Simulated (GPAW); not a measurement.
# Electron transmission: Si chain with one Se atom in line

The transmission of a Si chain with one Se atom in line, at zero bias (PBE in GPAW, DZP basis). The grey steps count the channels that the perfect lead has open at each energy, the most that could pass. The atoms stand where they were built, without relaxation. Both spins are treated alike.

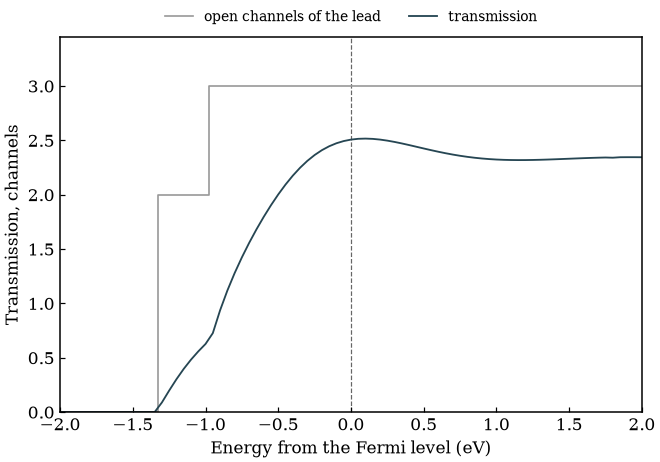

At the Fermi level the lead offers three channels for each spin, of which 2.51 get through. That makes a conductance of 2.51 G₀ (G₀ = 2e²/h). The leads are straight, evenly spaced chains, which a free chain of such atoms needn't be.

Values given without a source come from calculations.

Run time: 22 s on 1 thread of Arm Neoverse V2, shared host (GPAW, transmission, PBE, LCAO, Si10Se, 11 atoms, k-mesh 1×1×3, basis dzp, transverse mesh 1×1).
